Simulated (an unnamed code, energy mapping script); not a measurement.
# Spin model of VN in the zinc-blende structure from collinear orders

How strongly do the moments of VN in the zinc-blende structure couple under PBE+U with a computed U? The plan is to run several orders and fit a Heisenberg model.

Main program and level: unnamed code; PBE with U on V d by linear response, ortho-atomic projectors; plane waves, U on orthogonalised atomic orbitals unless named otherwise, collinear spin, no spin–orbit coupling.

## 1. Set-up

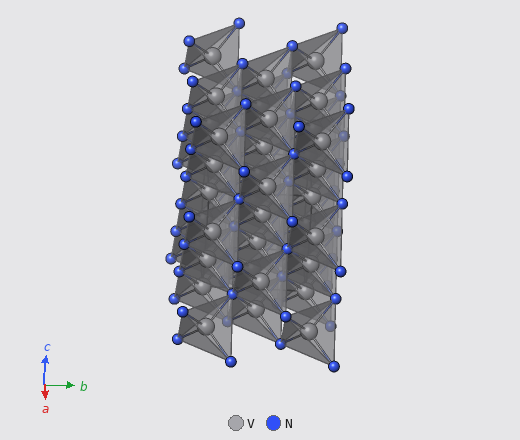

The starting structure, seen slightly off an axis (vanadium grey, nitrogen blue). 2×1×2 cells are drawn. This picture shows the conventional cell, with its axes. Some periodic images of atoms are drawn too.

Structure file:

```cif
data_structure
_symmetry_space_group_name_H-M 'F-43m'
_symmetry_Int_Tables_number 216
_cell_length_a 4.5930
_cell_length_b 4.5930
_cell_length_c 4.5930
_cell_angle_alpha 90.000
_cell_angle_beta 90.000
_cell_angle_gamma 90.000
_cell_volume 96.89
loop_
_atom_site_label
_atom_site_type_symbol
_atom_site_symmetry_multiplicity
_atom_site_Wyckoff_symbol
_atom_site_fract_x
_atom_site_fract_y
_atom_site_fract_z
_atom_site_occupancy
V1 V 4 a 0.00000 0.00000 0.00000 1
N1 N 4 d 0.25000 0.25000 0.75000 1
```

This cell was built for the study (zincblende prototype, lattice guessed from radii), not taken from an experiment; the compound need not form in this structure.

The cell was relaxed beforehand in the unnamed code under PBE with U = 3.2 eV on V d, ortho-atomic projectors, from parallel moments.

With a computed U no number in the result is fitted to experiment, though U carries the errors of its own one-shot run.

## 2. U by linear response

A small shift of the shell's potential moves charge, once with all else frozen (χ₀) and once with the crystal screening it (χ); U is the difference of their inverses, taken as matrices. The response is summed over a mesh of wavevectors, so that a shifted site feels less of its own images.

The input, input.yaml:

```yaml
crystal:
  lattice:
    - [0.0, -2.296510482, -2.296510482]
    - [-2.296510482, 0.0, -2.296510482]
    - [2.296510482, 2.296510482, -4.593020964]
  atoms:
    - { symbol: V, position: [0.5, 0.5, 0.5], spin: 2.0 }
    - { symbol: V, position: [0.0, 0.0, 0.0], spin: -2.0 }
    - { symbol: "N", position: [0.125, 0.125, 0.625] }
    - { symbol: "N", position: [0.625, 0.625, 0.125] }
magnetization:
  spin_polarized: true
kpoints:
  mp_grid: { grid: [8, 8, 8] }
hamiltonian:
  xc: pbe
  hubbard:
    sites: [{ species: V, l: d, u_eff: linear-response }]
    projectors: ortho-atomic
    lr: { qmesh: [2, 2, 2], qmesh_shift: [0.5, 0.5, 0.5] }
scf:
  occupations: { method: fermi_dirac, width: 0.05 }
output:
  eigenvalues: true
```

The run is started by

```
$ dft run input.yaml --threads 4 --pin off --max-ram 8192MiB --backend cpu --events-out ev --progress --plain --runs-dir out
```

Numbers of over 12 decimals in the logs are rounded to 6 here.

Log:

```text
Engine: dft, aarch64-unknown-linux-gnu
Pseudopotentials: kind: paw
Pseudopotential: V, paw, valence charge 13, recommended cutoff 420 eV (normal), V.paw
Pseudopotential: N, paw, valence charge 5, recommended cutoff 420 eV (normal), N.paw
Functional definition: PBE
  parameter kappa = 0.804
  parameter beta = 0.066725
  exchange = pbe_x(kappa = kappa, mu = beta*pi^2/3)
  correlation = pbe_c(beta = beta)
davidson cushion auto → on  (block headroom 6 < Hubbard manifold empty extent 7; pin scf.eigensolver.cushion to override)
LR-U cycle 1: input U_eff = [0.000, 0.000] eV
Crystal: 4 atoms, lattice volume = 48.447 Å³
Basis set: ecut = 420 eV, 935 PW (Γ)
Bands: 24, of which v1, the nominal top of the filled ones, is band 18 counted from 1 (17 counted from 0)
Symmetry: 6 space group operations
Space group: R3m (ITA 160), of the structure as read, at distance tolerance 3.6e-5 Å
Magnetic group: BNS 160.68 (UNI 1298), of the structure as read, at distance tolerance 3.6e-5 Å
k-points: 65 of 512 (time reversal used)
Non-local potential: V, projectors of the file, l = 0: 3, l = 1: 2, l = 2: 3, l = 3: 1
Non-local potential: N, projectors of the file, l = 0: 2, l = 1: 2, l = 2: 1
PAW form: soft (Blöchl's): semilocal exchange-correlation on the pseudo side does not see the compensation charge
PAW one-centre angular grid: V, 590 points (default); XC on 64 Gauss nodes
PAW one-centre angular grid: N, 110 points (default); XC on 64 Gauss nodes
Initial density: superposition of atomic densities (chi_scale 0.1, normalization cell, long waves kept (reshape's long-wave potential 0.00 eV rms))
Starting moments: Σ|m| = 4 μB on 2 of 4 sites
Starting magnetic order: antiferromagnet; a translation exchanges its spin sublattices: spin-degenerate at every k-point
Initial wavefunctions: pseudopotential atomic-orbital guess
Functional: x = pbe(κ = 0.804, μ = 0.219515), c = pbe(β = 0.066725)
iter 1 solved again at ethr=6.63e-3 eV; its pass at ethr=1.00e-1 eV (dr2=2.39e0 eV) is discarded
SCF iter   1: F=—  HF=-6595.917596 eV  |F-HF|=—  |Δ(HF+E_count)|=         —  Δρ=5.67e-2 (↑5.67e-2 ↓5.67e-2)  dr2=2.39e0  dr2_m=1.01e0  M=0.000 μB ∫|m|=2.845 μB  β_m=0.30  ethr=6.63e-3  ⟨swp⟩=2.6  Hψ=7965  notcnv=0
preconditioner: auto → Kerker (q_TF=auto, 2.597 Å⁻¹)  [metal: Δε(μ)=0.027 eV  Ē_g=7.724 eV  σ=0.050 eV  W_gap=0.13  n_scr=16 (ndim 8)  ℏωp=23.9 eV  f_vac=0.000  D(μ)=4.02/eV (n_scr^D=48)]
spin=Collinear: Kerker preconditioning applied to the charge; magnetization (m = ρ↑ − ρ↓) channel mixes plain (no charge-response kernel on spin).
SCF iter   2: F=—  HF=-6595.798671 eV  |F-HF|=—  |Δ(HF+E_count)|=   1.19e-1  Δρ=4.02e-2 (↑4.02e-2 ↓4.02e-2)  dr2=7.84e-1  dr2_m=5.60e-1  M=0.000 μB ∫|m|=2.797 μB  β_m=0.30  ethr=6.63e-3  ⟨swp⟩=2.0  Hψ=3446  notcnv=0
SCF iter   3: F=—  HF=-6595.800822 eV  |F-HF|=—  |Δ(HF+E_count)|=   2.15e-3  Δρ=3.11e-2 (↑3.11e-2 ↓3.11e-2)  dr2=2.47e-1  dr2_m=3.68e-1  M=0.000 μB ∫|m|=2.689 μB  β_m=0.30  ethr=2.18e-3  ⟨swp⟩=2.2  Hψ=3456  notcnv=0
iter 4 solved again at ethr=6.61e-5 eV; its pass at ethr=6.86e-4 eV (dr2=2.38e-2 eV) is discarded
SCF iter   4: F=—  HF=-6595.839299 eV  |F-HF|=—  |Δ(HF+E_count)|=   3.85e-2  Δρ=2.58e-2 (↑2.58e-2 ↓2.58e-2)  dr2=2.42e-2  dr2_m=2.84e-1  M=0.000 μB ∫|m|=2.541 μB  β_m=0.30  ethr=6.61e-5  ⟨swp⟩=2.0  Hψ=7173  notcnv=0
SCF iter   5: F=—  HF=-6595.885175 eV  |F-HF|=—  |Δ(HF+E_count)|=   4.59e-2  Δρ=1.97e-2 (↑1.97e-2 ↓1.97e-2)  dr2=3.01e-3  dr2_m=1.71e-1  M=0.000 μB ∫|m|=2.481 μB  β_m=0.30  ethr=6.61e-5  ⟨swp⟩=3.0  Hψ=4181  notcnv=0
SCF iter   6: F=—  HF=-6595.914677 eV  |F-HF|=—  |Δ(HF+E_count)|=   2.95e-2  Δρ=1.56e-2 (↑1.56e-2 ↓1.56e-2)  dr2=9.75e-4  dr2_m=1.08e-1  M=0.000 μB ∫|m|=2.424 μB  β_m=0.30  ethr=8.37e-6  ⟨swp⟩=3.0  Hψ=4300  notcnv=0
[...]
NSCF: frozen V_eff on 576 k-points
DFPT response loops at q = (0.25, 0.25, 0.25) (fractional): mixed as the last ones told, above
NSCF: frozen V_eff on 576 k-points
DFPT response loops at q = (0.25, 0.25, -0.25) (fractional): mixed as the last ones told, above
LR-U cycle 1: largest |computed − input| of the U and V asked for = 5.6638 eV
LR-U result after 1 cycle(s), on the 2×2×2 q mesh at shift [0.5, 0.5, 0.5]:
  orbit [0]: n₀ = 3.6680, χ₀ = -2.0477 eV⁻¹, χ = -0.1628 eV⁻¹, U = 5.664 eV, projected Ū = 5.664 eV over the magnetic orbit of site 0 (written back: yes)
  orbit [1]: n₀ = 3.6680, χ₀ = -2.0477 eV⁻¹, χ = -0.1628 eV⁻¹, U = 5.664 eV, projected Ū = 5.664 eV over the magnetic orbit of site 0 (written back: yes)
  q = [0.2500, 0.2500, 0.2500], weight 0.2500: sites [0] shifted on 288 pairs of k-points with 24 bands, 12 passes, the loops' stops and last bands leave some 5.6e-5 eV⁻¹ in χ
  q = [0.2500, 0.2500, -0.2500], weight 0.2500: sites [0] shifted on 288 pairs of k-points with 24 bands, 12 passes, the loops' stops and last bands leave some 7.1e-5 eV⁻¹ in χ
  q = [0.2500, -0.2500, 0.2500], weight 0.5000: sites [0] shifted on 512 pairs of k-points with 24 bands, 12 passes, the loops' stops and last bands leave some 7.0e-5 eV⁻¹ in χ
[...]
spin=Collinear: Kerker preconditioning applied to the charge; magnetization (m = ρ↑ − ρ↓) channel mixes plain (no charge-response kernel on spin).
[...]
spin-set hold released at iteration 7 (site moments contracting): the magnetisation degrees of freedom join the quasi-Newton model from the next iteration; the mixer history was flushed
[...]
SCF 2 converged in 17 iterations: F = -6586.921642 eV  dr2 = 1.91e-8
Symmetry: 3 space group operations
k-points: 90 of 512 (time reversal used)
[...]
Starting moments: Σ|m| = 4 μB on 2 of 4 sites; this step starts from the density that it was given
[...]
the translation (0.5, 0.5, 0.5) carries every atom to within crystal.symmetry.tolerance of an atom of its element with the starting moment reversed, but both spin channels are solved: the run starts from a saved state that isn't shown to keep it, or this solve from the single point that its walk made first
[...]
SCF converged after 17 iterations
Magnetization: 0.0000 μB (18.0000 up, 18.0000 down)
Absolute magnetization: 4.2363 μB (∫|ρ↑−ρ↓|, with the PAW one-centre terms)
Spin contamination: 2.0419 ħ² per cell (⟨S²⟩ above its minimum at these occupations)
Per-site moments (μB) at R_I (Å): [(1.544995, 0.820395), (-1.544995, 0.820395), (-0.074600, 0.820395), (0.074600, 0.820395)]
Free energy (F): -6586.921642 eV
Harris-Foulkes:  -6586.921642 eV  (|F-HF|=1.24e-8)
Internal energy: -6586.921640 eV  (E = F + TS)
E sigma→0 (E₀):  -6586.921641 eV
Entropy (-TS):   -0.000002 eV (-0.000 meV/atom)
Fermi energy:    11.650622 eV
--- Per-component energies (eV) ---
  E_band       = -395.310043
  E_kinetic    = 931.809216
  E_local      = -2696.000970  (includes V_loc(G=0)·N_el)
  E_nonlocal   = 4.031429
  E_hartree    = 1143.325548
  E_xc         = -379.585436
  E_vxc        = -481.254678  (∫ρ·V_xc dr)
  E_hubbard    = 6.722729  (on-site DFT+U / exact-exchange correction)
  E_vhub       = -5.763919  (the Hubbard potential's part of the band-sum identity)
  E_paw        = -2481.815167  (= ΣΔE_a)
  E_vpaw       = -434.785134  (= ΣTr[D̂ρ^β])
  E_aug_tail   = 0.000812  (compensation charges beyond the density's cutoff)
  E_ewald      = -3115.409802
  E_smearing   = -0.000002  (= −TS)
  E_closure    = -0.000000  (closes the sum)
  Σ components = -6586.921642   (vs F -6586.921642, Δ=0.00e0)
--- Band table (eV; the first three rows and the last of 130) ---
  k-point 0 ↑: bands = [... 14 lower, 8.4458, 8.4458, 10.0949, 10.0949, 14.2941, 14.4157, 16.1014, 16.1014, ... 2 higher]
  k-point 1 ↑: bands = [... 14 lower, 8.4770, 8.4770, 10.0463, 10.0463, 14.4376, 14.5726, 16.0221, 16.0221, ... 2 higher]
  k-point 2 ↑: bands = [... 14 lower, 8.5623, 8.5623, 9.9210, 9.9210, 14.7739, 15.0452, 15.8809, 15.8809, ... 2 higher]
  k-point 64 ↓: bands = [... 14 lower, 8.8949, 9.1553, 10.7111, 11.0149, 12.4425, 13.5269, 14.9454, 15.1750, ... 2 higher]
Occupation matrices written to <dir>
```

The job ended after 2.8 min (4 threads of Arm Neoverse V2, shared host; peak memory 2 GiB).

Reading the cycles: dr2 is the Hartree energy of the density residual (eV), the measure of convergence; HF is the Harris–Foulkes estimate of the energy, which meets the free energy F at convergence.

Bare and screened response, and U:

```tsv
site	electrons	χ₀ (1/eV)	χ (1/eV)	U (eV)
V1	3.668	-2.048	-0.1628	5.66
V2	3.668	-2.048	-0.1628	5.66
```

For V1 the on-site elements alone give 1/χ₀ − 1/χ = 5.65 eV, the inverses of the full matrices 5.66 eV, and the program reports 5.66 eV. The state, moments and gap printed next belong to the closing SCF at this U.

The mean over each element's sites is typed into the runs below, where the first set of runs used U = 3.2 eV on V d, ortho-atomic projectors.

## 3. One set of occupation matrices for all orders

A corrected shell can settle in several orbital fillings. One parallel run, with an occupation width a fifth wider than the orders use, therefore is to supply the occupation matrices. All orders start from them.

The input, input.yaml:

```yaml
crystal:
  lattice:
    - [0.0, 2.296510482, 2.296510482]
    - [2.296510482, 0.0, 2.296510482]
    - [2.296510482, 2.296510482, 0.0]
  atoms:
    - { symbol: V, position: [0.0, 0.0, 0.0], spin: 2.0 }
    - { symbol: "N", position: [0.25, 0.25, 0.25] }
magnetization:
  spin_polarized: true
kpoints:
  mp_grid: { grid: [10, 10, 10] }
hamiltonian:
  xc: pbe
  hubbard:
    sites: [{ species: V, l: d, u_eff: 5.66 }]
    projectors: ortho-atomic
scf:
  occupations: { method: fermi_dirac, width: 0.06 }
output:
  eigenvalues: true
```

Log:

```text
[...]
Crystal: 2 atoms, lattice volume = 24.223 Å³
Basis set: ecut = 420 eV, 459 PW (Γ)
Bands: 14, of which v1, the nominal top of the filled ones, is band 9 counted from 1 (8 counted from 0)
Symmetry: 24 space group operations
[...]
k-points: 47 of 1000 (time reversal used)
[...]
Starting moments: Σ|m| = 2 μB on 1 of 2 sites
[...]
SCF iter   1: F=—  HF=-3292.891675 eV  |F-HF|=—  |Δ(HF+E_count)|=         —  Δρ=6.25e-2 (↑3.20e-2 ↓6.25e-2)  dr2=2.23e0  dr2_m=1.58e-1  M=2.000 μB ∫|m|=2.453 μB  β_m=1.00  ethr=3.10e-3  ⟨swp⟩=3.6  Hψ=5909  notcnv=0
[...]
SCF iter  15: F=-3293.576937 eV  HF=-3293.576937 eV  |F-HF|=7.28e-10  |Δ(HF+E_count)|=   3.02e-7  Δρ=3.10e-6 (↑2.39e-6 ↓3.10e-6)  dr2=9.76e-10  dr2_m=1.51e-9  M=2.000 μB ∫|m|=2.509 μB  ethr=2.74e-10  ⟨swp⟩=3.9  Hψ=4192  notcnv=0
SCF 1 converged in 15 iterations: F = -3293.576937 eV  dr2 = 9.76e-10
[...]
Symmetry: 4 space group operations
k-points: 144 of 1000 (time reversal used)
[...]
an SCF along what the orbitals of the run's state read of its open shells (or to have them read: on a GPU, or by another smearing), with 20 of the crystal's symmetry operations given up (144 k-points in place of 47), reached no lower state that the run goes on to. This is no proof of a minimum
SCF converged after 15 iterations
Magnetization: 2.0000 μB (10.0000 up, 8.0000 down)
Absolute magnetization: 2.5088 μB (∫|ρ↑−ρ↓|, with the PAW one-centre terms)
[...]
Per-site moments (μB) at R_I (Å): [(1.678370, 0.820395), (-0.237678, 0.820395)]
Free energy (F): -3293.576937 eV
[...]
Internal energy: -3293.574791 eV  (E = F + TS)
E sigma→0 (E₀):  -3293.575864 eV
Entropy (-TS):   -0.002146 eV (-1.073 meV/atom)
Fermi energy:    11.381112 eV
[...]
--- Band table (eV; the first three rows and the last of 94) ---
  k-point 0 ↑: bands = [... 5 lower, 8.0260, 8.0260, 8.0260, 8.8137, 8.8137, 14.0288, 17.2687, 17.2687, ... 1 higher]
  k-point 1 ↑: bands = [... 5 lower, 7.7927, 7.9719, 7.9719, 8.9093, 8.9093, 14.4736, 17.0062, 17.1723, ... 1 higher]
  k-point 2 ↑: bands = [... 5 lower, 7.3252, 7.7960, 7.7960, 9.2300, 9.2300, 15.1828, 16.6843, 16.8791, ... 1 higher]
  k-point 46 ↓: bands = [... 5 lower, 7.6714, 8.6077, 9.2082, 13.2930, 15.4783, 16.6210, 17.2603, 18.0209, ... 1 higher]
Occupation matrices written to <dir>
```

Run time: 2.8 s. Hardware: 4 threads; peak memory 0.47 GiB.

This step gave:

- final state: ferromagnetic
- electrons in the corrected shells: 3.455 e
- largest moment: 1.678 μB

## 4. Parallel start in cell A (4 atoms)

The parallel order is the zero of energy for this cell and mesh.

The input, input.yaml:

```yaml
crystal:
  lattice:
    - [0.0, -2.296510482, -2.296510482]
    - [-2.296510482, 0.0, -2.296510482]
    - [2.296510482, 2.296510482, -4.593020964]
  atoms:
    - { symbol: V, position: [0.5, 0.5, 0.5], spin: 2.0 }
    - { symbol: V, position: [0.0, 0.0, 0.0], spin: 2.0 }
    - { symbol: "N", position: [0.125, 0.125, 0.625] }
    - { symbol: "N", position: [0.625, 0.625, 0.125] }
magnetization:
  spin_polarized: true
kpoints:
  mp_grid: { grid: [9, 9, 9] }
hamiltonian:
  xc: pbe
  hubbard:
    sites:
      - { species: V, l: d, u_eff: 5.66 }
      - { site: 0, l: d, u_eff: 5.66, starting_ns: [{ spin: up, occupation_matrix: v1_major }, { spin: down, occupation_matrix: v1_minor }] }
      - { site: 1, l: d, u_eff: 5.66, starting_ns: [{ spin: up, occupation_matrix: v1_major }, { spin: down, occupation_matrix: v1_minor }] }
    projectors: ortho-atomic
    occupation_matrices:
      v1_major:
        matrix:
          - [0.952, 0.0, 0.0, 0.0, 0.0]
          - [0.0, 0.325, 0.0, 0.0, 0.0]
          - [0.0, 0.0, 0.325, 0.0, 0.0]
          - [0.0, 0.0, 0.0, 0.952, 0.0]
          - [0.0, 0.0, 0.0, 0.0, 0.325]
      v1_minor:
        matrix:
          - [0.062, 0.0, 0.0, 0.0, 0.0]
          - [0.0, 0.152, 0.0, 0.0, 0.0]
          - [0.0, 0.0, 0.152, 0.0, 0.0]
          - [0.0, 0.0, 0.0, 0.062, 0.0]
          - [0.0, 0.0, 0.0, 0.0, 0.152]
scf:
  occupations: { method: fermi_dirac, width: 0.05 }
output:
  eigenvalues: true
```

Log:

```text
[...]
Crystal: 4 atoms, lattice volume = 48.447 Å³
Basis set: ecut = 420 eV, 935 PW (Γ)
Bands: 24, of which v1, the nominal top of the filled ones, is band 18 counted from 1 (17 counted from 0)
Symmetry: 12 space group operations
[...]
k-points: 85 of 729 (time reversal used)
[...]
Starting moments: Σ|m| = 4 μB on 2 of 4 sites
[...]
SCF iter   1: F=—  HF=-6587.558685 eV  |F-HF|=—  |Δ(HF+E_count)|=         —  Δρ=6.40e-2 (↑6.40e-2 ↓6.14e-2)  dr2=5.94e0  dr2_m=5.15e-1  M=4.000 μB ∫|m|=4.565 μB  β_m=1.00  ethr=3.10e-3  ⟨swp⟩=3.5  Hψ=14175  notcnv=0
[...]
SCF iter  13: F=-6587.153782 eV  HF=-6587.153782 eV  |F-HF|=2.62e-10  |Δ(HF+E_count)|=   2.41e-6  Δρ=3.74e-6 (↑2.92e-6 ↓3.74e-6)  dr2=4.59e-9  dr2_m=3.31e-9  M=4.000 μB ∫|m|=5.004 μB  ethr=2.69e-10  ⟨swp⟩=4.6  Hψ=13254  notcnv=0
SCF 1 converged in 13 iterations: F = -6587.153782 eV  dr2 = 4.59e-9
[...]
SCF converged after 13 iterations
Magnetization: 4.0000 μB (20.0000 up, 16.0000 down)
Absolute magnetization: 5.0044 μB (∫|ρ↑−ρ↓|, with the PAW one-centre terms)
[...]
Per-site moments (μB) at R_I (Å): [(1.677333, 0.820395), (1.677333, 0.820395), (-0.234193, 0.820395), (-0.234193, 0.820395)]
Free energy (F): -6587.153782 eV
[...]
Internal energy: -6587.152209 eV  (E = F + TS)
E sigma→0 (E₀):  -6587.152996 eV
Entropy (-TS):   -0.001573 eV (-0.393 meV/atom)
Fermi energy:    11.410747 eV
[...]
--- Specified on-site occupations, and those of the state reported ---
  electrons in the specified blocks: 6.9180 specified, 6.9071 found
  site 0 (l=d) ↑: largest change of an orbital's occupation 0.0021; electrons 2.8790 specified, 2.8745 found; spectral distance 0.0036
[...]
site 0 (l=d) ↓: largest change of an orbital's occupation 0.0003; electrons 0.5800 specified, 0.5790 found; spectral distance 0.0005
[...]
--- Band table (eV; the first three rows and the last of 170) ---
  k-point 0 ↑: bands = [... 14 lower, 8.0335, 8.0335, 8.8080, 8.8080, 10.4408, 10.4408, 13.4360, 14.0343, ... 2 higher]
  k-point 1 ↑: bands = [... 14 lower, 8.0166, 8.0166, 8.8368, 8.8368, 10.3697, 10.3697, 13.5468, 14.1810, ... 2 higher]
  k-point 2 ↑: bands = [... 14 lower, 7.9632, 7.9632, 8.9302, 8.9302, 10.1760, 10.1760, 13.8619, 14.5707, ... 2 higher]
  k-point 84 ↓: bands = [... 14 lower, 9.2128, 9.2369, 13.8019, 13.8065, 15.6981, 15.8453, 16.3927, 16.4976, ... 2 higher]
Occupation matrices written to <dir>
```

Wall time 6.7 s (4 threads); peak memory 0.51 GiB.

Spin moment in the sphere by atom:

```tsv
atom	spin moment in the sphere (μB)
V1	1.68
V2	1.68
N3	-0.23
N4	-0.23
```

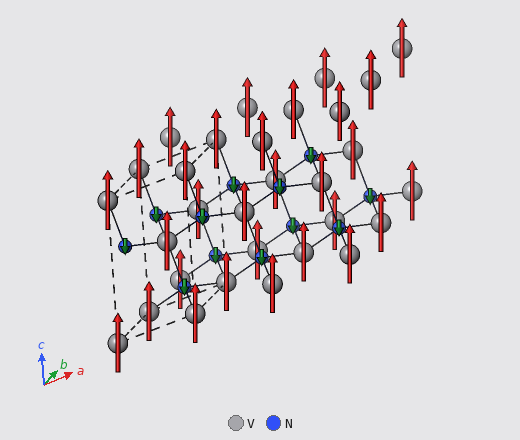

Spin moment in the sphere as arrows, the longest 1.68 μB. Up and down stand for the sign. Arrows give size and sign along the axis of quantisation, drawn up and down the page. Each arrow also spans its atom, so small moments look longer than they are. The two directions have two colours. Bonds to atoms that aren't drawn are left out. 3×2×1 cells are drawn. Some periodic images of atoms are drawn too.

The run ends ferromagnetic.

[end of part 1 of 3]

[Logs and program files are shortened in this print: banners, set-up blocks, solver, clock and traceback lines can be left out without a mark of their own.]

[Logs are printed without paths, hosts, clocks, repeated set-up lines and the standing remarks that a program may print on its own settings, such as how far it seeks lower states.]

[Hosts, paths, dates, database ids (printed as entryN), source tags and the programs' standing remarks are cut or masked in the printed files.]

[Where a cell is said to come from a database of computed structures, the database is the Materials Project.]
